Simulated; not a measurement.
# Where in k electrons pass: Pt/BeO/Pt

Electrons pass Pt/BeO/Pt along the stacking direction (PBE). Each point is one wave vector in the plane, which is kept on the way through; one spin is counted, at the Fermi level. The mesh has 24 × 24 points. The parts are Pt fcc (001), BeO zinc blende (001) and Pt fcc (001). To fit on one net, parts of the stack are strained in the plane by up to 3.8 %. Spin–orbit coupling is left out. The barrier's end planes leave it with Be₃O₄ in the cell rather than whole units of BeO. The barrier has seven atomic layers.

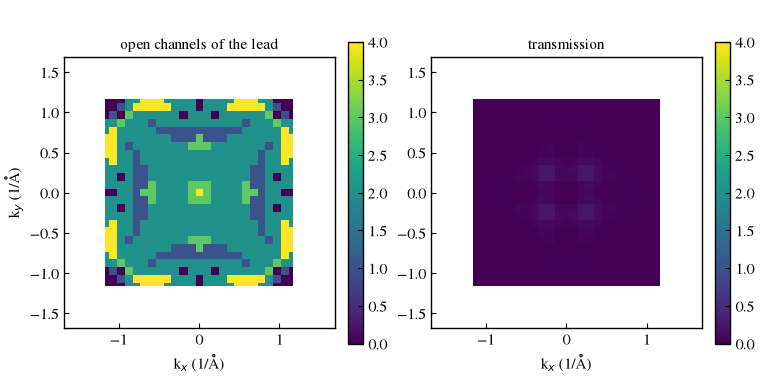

Averaged over the zone the lead offers 1.99 channels a cell and 0.019 passes, 0.97 %. Over 5 % of the zone the lead has no channel at this energy, so nothing can pass there. PBE makes the gap of a barrier too small, which as a rule lets too much through.

Unless a measurement is named, the values are calculated.

Run time: 6.3 min on 4 threads of Arm Neoverse V1, shared host (SCF and transmission, PBE, Be3Pt16O4, 23 atoms, k-mesh 10×10×1, cutoff 420 eV).
